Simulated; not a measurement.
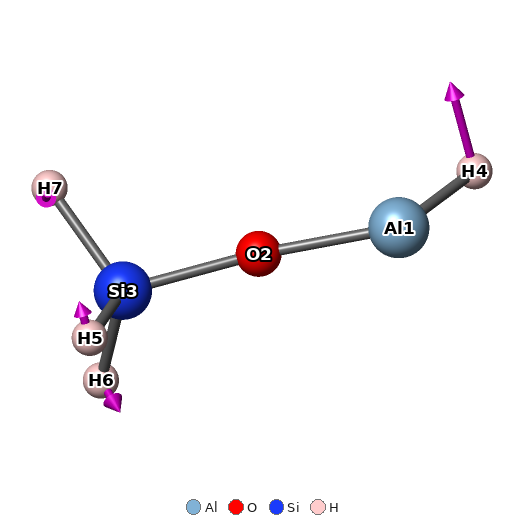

The arrows show one normal mode. Charge 0, doublet. Harmonic vibrations computed with UKS PBE0-D4/def2-TZVP at a stationary point of the same level.

### At what wavenumber does it lie?

40 cm⁻¹; it is mode 1 of 15 counted from the lowest.

Timing: the PBE0-D4/def2-TZVP vibrational analysis behind this (7 atoms in its input) took 39 s on 4 threads of AMD EPYC 7R13. The host was shared, so the time is rough. The program was a development build.
